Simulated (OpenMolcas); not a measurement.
**[CrSF5]2− ([CrSF5]2-): a chain of runs**

Wanted: a series of 11 runs (ROHF/ANO-RCC-MB, CASSCF(7,8)/ANO-RCC-VDZP, CASPT2[IPEA 0](7,8)/ANO-RCC-VDZP, PC-NEVPT2(7,8)/ANO-RCC-VDZP, MC-PDFT[tLSDA](7,8)/ANO-RCC-VDZP, SC-NEVPT2(7,8)/ANO-RCC-VDZP) of CrF5S. 

Program for the calculation: OpenMolcas 26.06.

1 further run of the same task is left out (it didn't finish).

### 1 The structure to begin with

[CrSF5]2− has 7 atoms, charge -2, and is taken as a doublet. SMILES: `[F][Cr-2]([F])([F])([F])([F])=[S]`. Geometry: a GFN2-xTB relaxation, a rough one for these elements and not checked as a minimum.

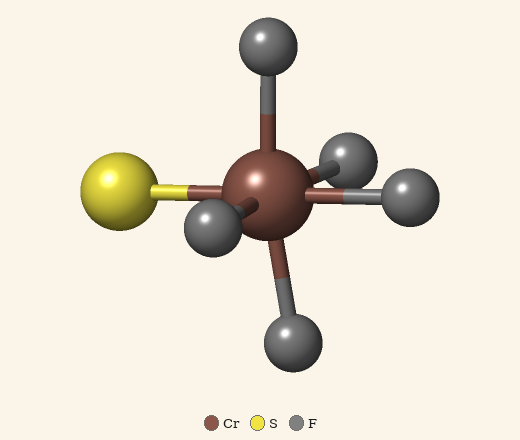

The structure, seen from a chosen angle (chromium brown, sulfur yellow, fluorine grey).

### 2 The energy at ROHF/ANO-RCC-MB (DKH2) (run 1)

File step1.input:

```
>>> EXPORT MOLCAS_PRINT=2

&GATEWAY
 Coord
 7
 angstrom
 Cr      -0.001050      -0.000900       0.092200
 S       -0.017990      -0.011190       2.178030
 F        0.017480       0.010530      -1.912610
 F        1.902540       0.005970      -0.073720
 F       -1.900060      -0.004630      -0.105890
 F       -0.006400       1.902860      -0.080070
 F        0.005480      -1.902650      -0.097940
 Basis = ANO-RCC-MB
 Group = NoSym

&SEWARD

&SCF
 UHF
 Charge = -2
 Spin = 2
 PrOrbitals = 1 2

&RASSCF
 FileOrb = $Project.UnaOrb
 Spin = 2
 Nactel = 1 0 0
 Inactive = 43
 Ras2 = 1
 OutOrbitals = Canonical
 OrbListing = Nothing
```

Run with:

```
$ export MOLCAS_MEM=1860
$ pymolcas step1.input > step1.log
```

Output, shortened:

```text
--- Start Module: gateway ---
[...]
--- Stop Module: gateway /rc=_RC_ALL_IS_WELL_ ---
[...]
      Basis functions           52
[...]
--- Start Module: scf ---
[...]
       Convergence after  25 Iterations
[...]
::    Total SCF energy                              -1945.7695474331
[...]
      Total spin, S                                     1.2170239505
[...]
--- Stop Module: scf /rc=_RC_ALL_IS_WELL_ ---
[...]
--- Start Module: rasscf ---
[...]
      Number of active orbitals                  1
[...]
      Spin quantum number                      0.5
[...]
      Active orbitals                            1
[...]
      Number of CSFs                             1
[...]
      Number of root(s) required                 1
[...]
      Convergence after113 iterations
[...]
      printout of CI-coefficients larger than  0.05 for root  1
      energy=   -1945.636770
      conf/sym  1     Coeff  Weight
             1  u   1.00000 1.00000
      Natural orbitals and occupation numbers for root  1
      sym 1:   1.000000
      ************************************************************************************************************************
      *                                                    Final results                                                     *
[...]
::    RASSCF root number  1 Total energy:  -1945.63677018
[...]
      Total electronic charge=   87.000000
      Total            charge=   -2.000000
[...]
      Dipole Moment (debye):
      Origin of the operator (angstrom)=   -0.0015   -0.0010    0.1749
                   X= -5.7856E-02               Y= -3.6408E-02               Z=  6.1165E+00           Total=  6.1169E+00
      Center of Charge (angstrom)
[...]
--- Stop Module: rasscf /rc=_RC_ALL_IS_WELL_ ---
[...]
```

Run time: 15 s. Hardware: 1 thread of Arm Neoverse V2, shared host; peak memory 0.41 GiB.

### 3 The vertical excitations at CASSCF(7,8)/ANO-RCC-VDZP (DKH2, RICD fitting, 5 states averaged) (run 2)

File step2.inp:

```
&GATEWAY
  Coord
  7
  angstrom
  Cr      -0.001050      -0.000900       0.092200
  S       -0.017990      -0.011190       2.178030
  F        0.017480       0.010530      -1.912610
  F        1.902540       0.005970      -0.073720
  F       -1.900060      -0.004630      -0.105890
  F       -0.006400       1.902860      -0.080070
  F        0.005480      -1.902650      -0.097940
  Basis=ANO-RCC-MB
  Group=NoSym

&SEWARD

&RASSCF
  FileOrb=$CurrDir/step1.RasOrb
  Alter=3
  1 26 41
  1 27 42
  1 40 43
  Spin=2
  Nactel=7 0 0
  Inactive=40
  Ras2=8
  CIRoot=5 5 1
  OrbListing=Nothing
>>> COPY $Project.RunFile RUNFIL1
>>> COPY $Project.RasOrb INPORB

&GATEWAY
  Coord
  7
  angstrom
  Cr      -0.001050      -0.000900       0.092200
  S       -0.017990      -0.011190       2.178030
  F        0.017480       0.010530      -1.912610
  F        1.902540       0.005970      -0.073720
  F       -1.900060      -0.004630      -0.105890
  F       -0.006400       1.902860      -0.080070
  F        0.005480      -1.902650      -0.097940
  Basis=ANO-RCC-VDZP
  Group=NoSym
  RICD

&SEWARD
>>> COPY $Project.RunFile RUNFIL2

&EXPBAS

&RASSCF
  FileOrb=$Project.ExpOrb
  Spin=2
  Nactel=7 0 0
  Inactive=40
  Ras2=8
  CIRoot=5 5 1
  OrbListing=Nothing
  OrbAppear=Compact
```

Run with:

```
$ export MOLCAS_MEM=1860
$ pymolcas step2.inp > step2.log
```

Output:

```text
--- Start Module: gateway ---

                                              &GATEWAY

                       available to each process: 1.9 GB of memory, 1 thread

++    Symmetry information:
      ---------------------

                    Character Table for C1

                             E
                    a        1  x, y, xy, Rz, z, xz, Ry, yz, Rx, I
--

++    Basis set information:
      ----------------------

      Basis set label: CR.ANO-RCC...4S3P1D.

      Electronic valence basis set:
      ------------------
      Associated Effective Charge  24.000000 au
      Associated Actual Charge     24.000000 au
      Nuclear Model: Point charge

      Shell  nPrim  nBasis  Cartesian Spherical Contaminant
         s      21       4        X
         p      15       3        X
         d      10       1                 X

      Basis set label: S.ANO-RCC...3S2P.

      Electronic valence basis set:
      ------------------
      Associated Effective Charge  16.000000 au
      Associated Actual Charge     16.000000 au
      Nuclear Model: Point charge

      Shell  nPrim  nBasis  Cartesian Spherical Contaminant
         s      17       3        X
         p      12       2        X

      Basis set label: F.ANO-RCC...2S1P.

      Electronic valence basis set:
      ------------------
      Associated Effective Charge   9.000000 au
      Associated Actual Charge      9.000000 au
      Nuclear Model: Point charge

      Shell  nPrim  nBasis  Cartesian Spherical Contaminant
         s      14       2        X
         p       9       1        X
--

++    Molecular structure info:
      -------------------------

                    ************************************************
                    **** Cartesian Coordinates / bohr, angstrom ****
                    ************************************************

     Center  Label                x              y              z                     x              y              z
        1      CR1             -0.001984      -0.001701       0.174233             -0.001050      -0.000900       0.092200
        2      S2              -0.033996      -0.021146       4.115880             -0.017990      -0.011190       2.178030
        3      F3               0.033032       0.019899      -3.614309              0.017480       0.010530      -1.912610
        4      F4               3.595280       0.011282      -0.139311              1.902540       0.005970      -0.073720
        5      F5              -3.590593      -0.008749      -0.200103             -1.900060      -0.004630      -0.105890
        6      F6              -0.012094       3.595884      -0.151310             -0.006400       1.902860      -0.080070
        7      F7               0.010356      -3.595487      -0.185080              0.005480      -1.902650      -0.097940

                    ***************************************
                    *    InterNuclear Distances / bohr    *
                    ***************************************

               1 CR1           2 S2            3 F3            4 F4            5 F5            6 F6
    1 CR1      0.000000
    2 S2       3.941825        0.000000
    3 F3       3.788765        7.730589        0.000000
    4 F4       3.610926        5.592794        4.976474        0.000000
    5 F5       3.608087        5.592606        4.978783        7.186158        0.000000
    6 F6       3.612298        5.593952        4.978159        5.085535        5.079510        0.000000
    7 F7       3.611725        5.592507        4.983086        5.085524        5.082494        7.191486

               7 F7
    7 F7       0.000000

                    *******************************************
                    *    InterNuclear Distances / angstrom    *
                    *******************************************

               1 CR1           2 S2            3 F3            4 F4            5 F5            6 F6
    1 CR1      0.000000
    2 S2       2.085924        0.000000
    3 F3       2.004928        4.090851        0.000000
    4 F4       1.910820        2.959579        2.633437        0.000000
    5 F5       1.909317        2.959480        2.634659        3.802751        0.000000
    6 F6       1.911546        2.960192        2.634328        2.691149        2.687961        0.000000
    7 F7       1.911243        2.959428        2.636936        2.691144        2.689540        3.805571

               7 F7
    7 F7       0.000000
--

            Nuclear Potential Energy            666.67143049 au

--- Stop Module: gateway /rc=_RC_ALL_IS_WELL_ ---

--- Start Module: seward ---

                                              &SEWARD

                       available to each process: 1.9 GB of memory, 1 thread

               SEWARD will generate:
                  Multipole Moment integrals up to order  2
                  Kinetic Energy integrals
                  Nuclear Attraction integrals (point charge)
                  One-Electron Hamiltonian integrals
                  Velocity integrals
                  Relativistic Douglas-Kroll-Hess integrals:
                    - Parametrization         : EXP
                    - DKH order of Hamiltonian: 2
                    - DKH order of Properties : 0
                         - multipole moment operators
                         - electric potential operators
                         - contact operators
                  Orbital angular momentum around ( -0.0028  -0.0018   0.3306 )
                  Velocity quadrupole around ( -0.0028  -0.0018   0.3306 )
                  Atomic mean-field integrals
                  Two-Electron Repulsion integrals

[... 75 lines left out ...]
      weights                                0.200 0.200 0.200 0.200 0.200
[... 43 lines left out ...]
      Convergence after 61 iterations
[... 10 lines left out ...]
      printout of CI-coefficients larger than  0.05 for root  1
[... 1 line left out ...]
      conf/sym  11111111     Coeff  Weight
[... 7 lines left out ...]
      energy=   -1945.803708
[... 7 lines left out ...]
      printout of CI-coefficients larger than  0.05 for root  3
[... 1 line left out ...]
      conf/sym  11111111     Coeff  Weight
[... 7 lines left out ...]
      energy=   -1945.740855
[... 7 lines left out ...]
      printout of CI-coefficients larger than  0.05 for root  5
[... 1 line left out ...]
      conf/sym  11111111     Coeff  Weight
[... 9 lines left out ...]
      Natural orbitals and occupation numbers for root  2
[... 5 lines left out ...]
      Natural orbitals and occupation numbers for root  4
[... 6 lines left out ...]
      *                                                    Final results                                                     *
[... 6 lines left out ...]
      RASSCF energy for state  5                  -1945.73408259
[... 12 lines left out ...]
::    RASSCF root number  1 Total energy:  -1945.80614324
[... 1 line left out ...]
::    RASSCF root number  3 Total energy:  -1945.77376046
[... 1 line left out ...]
::    RASSCF root number  5 Total energy:  -1945.73408259
[... 29 lines left out ...]
      Dipole Moment (debye):
[... 118 lines left out ...]
      Dipole Moment (debye):
[... 118 lines left out ...]
      Dipole Moment (debye):
[... 118 lines left out ...]
      Dipole Moment (debye):
[... 118 lines left out ...]
      Dipole Moment (debye):
[... 91 lines left out ...]
      Natural orbitals for root   2 are written to the RASORB.2 file
[... 1 line left out ...]
      Natural orbitals for root   4 are written to the RASORB.4 file
[... 1 line left out ...]
      Spin density orbitals for root   1 are written to the SPDORB.1 file
[... 1 line left out ...]
      Spin density orbitals for root   3 are written to the SPDORB.3 file
[... 1 line left out ...]
      Spin density orbitals for root   5 are written to the SPDORB.5 file
[... 245 lines left out ...]
      weights                                0.200 0.200 0.200 0.200 0.200
[... 38 lines left out ...]
      Convergence after 19 iterations
[... 10 lines left out ...]
      printout of CI-coefficients larger than  0.05 for root  1
[... 1 line left out ...]
      conf/sym  11111111     Coeff  Weight
[... 7 lines left out ...]
      energy=   -1946.143147
[... 7 lines left out ...]
      printout of CI-coefficients larger than  0.05 for root  3
[... 1 line left out ...]
      conf/sym  11111111     Coeff  Weight
[... 7 lines left out ...]
      energy=   -1946.070518
[... 7 lines left out ...]
      printout of CI-coefficients larger than  0.05 for root  5
[... 1 line left out ...]
      conf/sym  11111111     Coeff  Weight
[... 9 lines left out ...]
      Natural orbitals and occupation numbers for root  2
[... 5 lines left out ...]
      Natural orbitals and occupation numbers for root  4
[... 6 lines left out ...]
      *                                                    Final results                                                     *
[... 6 lines left out ...]
      RASSCF energy for state  5                  -1946.06724609
[... 12 lines left out ...]
::    RASSCF root number  1 Total energy:  -1946.15310915
[... 1 line left out ...]
::    RASSCF root number  3 Total energy:  -1946.12569214
[... 1 line left out ...]
::    RASSCF root number  5 Total energy:  -1946.06724609
[... 29 lines left out ...]
      Dipole Moment (debye):
[... 119 lines left out ...]
      Dipole Moment (debye):
[... 119 lines left out ...]
      Dipole Moment (debye):
[... 119 lines left out ...]
      Dipole Moment (debye):
[... 72 lines left out ...]
      NBO located      0.998 non-bonded electrons on atom F3
      NBO located      1.000 non-bonded electrons on atom F4
      NBO located      0.994 non-bonded electrons on atom F4
      NBO located      0.993 non-bonded electrons on atom F4
      NBO located      1.000 non-bonded electrons on atom F5
      NBO located      0.995 non-bonded electrons on atom F5
      NBO located      0.993 non-bonded electrons on atom F5
      NBO located      1.000 non-bonded electrons on atom F6
      NBO located      1.000 non-bonded electrons on atom F6
      NBO located      0.993 non-bonded electrons on atom F6
      NBO located      1.000 non-bonded electrons on atom F7
      NBO located      1.001 non-bonded electrons on atom F7
      NBO located      0.993 non-bonded electrons on atom F7
      The remaining   13.027 electrons are to be considered as diffuse
--

--

      Von Neumann Entropy (Root   5) =  1.97399

      Mulliken population analysis for root number:  5
      -----------------------------------------------

++    Molecular charges:
      ------------------

      Mulliken charges per centre
      ---------------------------

                CR1     S2      F3      F4      F5      F6      F7
      Total   22.0393 16.2601  9.7926  9.7167  9.7160  9.7376  9.7377

      N-E      1.9607 -0.2601 -0.7926 -0.7167 -0.7160 -0.7376 -0.7377

      Total electronic charge=   87.000000

      Total            charge=   -2.000000
--

      Expectation values of various properties for root number:  5
      -----------------------------------------------------------

++    Molecular properties:
      ---------------------

      Charge (e):
                      =   -2.0000
      Dipole Moment (debye):
      Origin of the operator (angstrom)=   -0.0015   -0.0010    0.1749
                   X= -6.4955E-02               Y= -3.9052E-02               Z=  6.5891E+00           Total=  6.5896E+00
      Center of Charge (angstrom)
                     X=    0.00638713               Y=    0.00382066               Z=   -0.64217899
      Quadrupole Moment (debye*angstrom):
      Origin of the operator (angstrom)=   -0.0015   -0.0010    0.1749
                  XX= -7.9925E+01              XY= -1.0228E-03              XZ= -5.0250E-03              YY= -7.8416E+01
                  YZ=  1.1827E-02              ZZ= -7.8091E+01
      In traceless form (debye*angstrom)
                  XX= -1.6716E+00              XY= -1.5342E-03              XZ= -7.5374E-03              YY=  5.9219E-01
                  YZ=  1.7740E-02              ZZ=  1.0795E+00
--

      Mulliken spin population analysis for root number:  5
      ---------------------------------------------------

++    Molecular charges:
      ------------------

      Mulliken spin population per centre
      ---------------------------

                CR1     S2      F3      F4      F5      F6      F7
      Total    0.0529  0.9359  0.0039 -0.0001 -0.0001  0.0038  0.0038

      Total electronic spin=    1.000000
--

      LoProp population analysis for root number:  5
      -----------------------------------------------

++    LoProp analysis:
      ----------------

++    Static properties:
      ------------------

      LoProp Charges per center

                   CR1      S2       F3       F4       F5       F6       F7
      Nuclear     24.0000  16.0000   9.0000   9.0000   9.0000   9.0000   9.0000
      Electronic -21.9643 -16.2955  -9.8038  -9.7229  -9.7221  -9.7456  -9.7457

      Total        2.0357  -0.2955  -0.8038  -0.7229  -0.7221  -0.7456  -0.7457
--

      Natural Bond Order analysis for root number:  5

++    Natural Bond Order analysis
      ---------------------------
      Based on LoProp computed density
      -------------------------------------------------------------------------------------
      Atom A       Atom B       Bond Order
      -------------------------------------------------------------------------------------
      NBO located      0.975 non-bonded electrons on atom CR1
      NBO located      0.999 non-bonded electrons on atom CR1
      NBO located      0.998 non-bonded electrons on atom CR1
      NBO located      0.998 non-bonded electrons on atom CR1
      NBO located      0.997 non-bonded electrons on atom CR1
      NBO located      1.000 non-bonded electrons on atom CR1
      NBO located      1.000 non-bonded electrons on atom CR1
      NBO located      1.000 non-bonded electrons on atom CR1
      NBO located      1.000 non-bonded electrons on atom CR1
      NBO located      0.963 non-bonded electrons on atom S2
      NBO located      0.999 non-bonded electrons on atom S2
      NBO located      1.000 non-bonded electrons on atom S2
      NBO located      1.000 non-bonded electrons on atom S2
      NBO located      1.000 non-bonded electrons on atom S2
      NBO located      1.000 non-bonded electrons on atom S2
      NBO located      0.926 non-bonded electrons on atom F3
      NBO located      1.000 non-bonded electrons on atom F3
      NBO located      0.996 non-bonded electrons on atom F3
      NBO located      0.998 non-bonded electrons on atom F3
      NBO located      1.000 non-bonded electrons on atom F4
      NBO located      0.994 non-bonded electrons on atom F4
      NBO located      0.993 non-bonded electrons on atom F4
      NBO located      1.000 non-bonded electrons on atom F5
      NBO located      0.995 non-bonded electrons on atom F5
      NBO located      0.993 non-bonded electrons on atom F5
      NBO located      1.000 non-bonded electrons on atom F6
      NBO located      1.000 non-bonded electrons on atom F6
      NBO located      0.993 non-bonded electrons on atom F6
      NBO located      1.000 non-bonded electrons on atom F7
      NBO located      1.001 non-bonded electrons on atom F7
      NBO located      0.993 non-bonded electrons on atom F7
      The remaining   13.011 electrons are to be considered as diffuse
--

--

      Average orbitals are written to the RASORB file
      Natural orbitals for root   1 are written to the RASORB.1 file
      Natural orbitals for root   2 are written to the RASORB.2 file
      Natural orbitals for root   3 are written to the RASORB.3 file
      Natural orbitals for root   4 are written to the RASORB.4 file
      Natural orbitals for root   5 are written to the RASORB.5 file
      Spin density orbitals for root   1 are written to the SPDORB.1 file
      Spin density orbitals for root   2 are written to the SPDORB.2 file
      Spin density orbitals for root   3 are written to the SPDORB.3 file
      Spin density orbitals for root   4 are written to the SPDORB.4 file
      Spin density orbitals for root   5 are written to the SPDORB.5 file

--- Stop Module: rasscf /rc=_RC_ALL_IS_WELL_ ---
           step2.RasOrb step2.RasOrb.1 step2.RasOrb.2 step2.RasOrb.3 step2.RasOrb.4 step2.RasOrb.5 step2.rasscf.h5 step2.SpdOrb.1 step2.SpdOrb.2 step2.SpdOrb.3 step2.SpdOrb.4
           step2.SpdOrb.5 xmldump
--- Module rasscf spent 19 seconds ---

.##################.
.# Happy landing! #.
.##################.

    Timing: Wall=48.21 User=44.35 System=3.64
```

Wall time 49 s (1 thread of Arm Neoverse V2, shared host); peak memory 0.41 GiB.

The roots found:

```
excited state  energy (eV)
            1        0.271
            2        0.746
            3        2.247
            4        2.336
```

Runs 3 to 5 aren't shown in full; the table further down has their settings and results.

(Continued in part 2 of 2.)
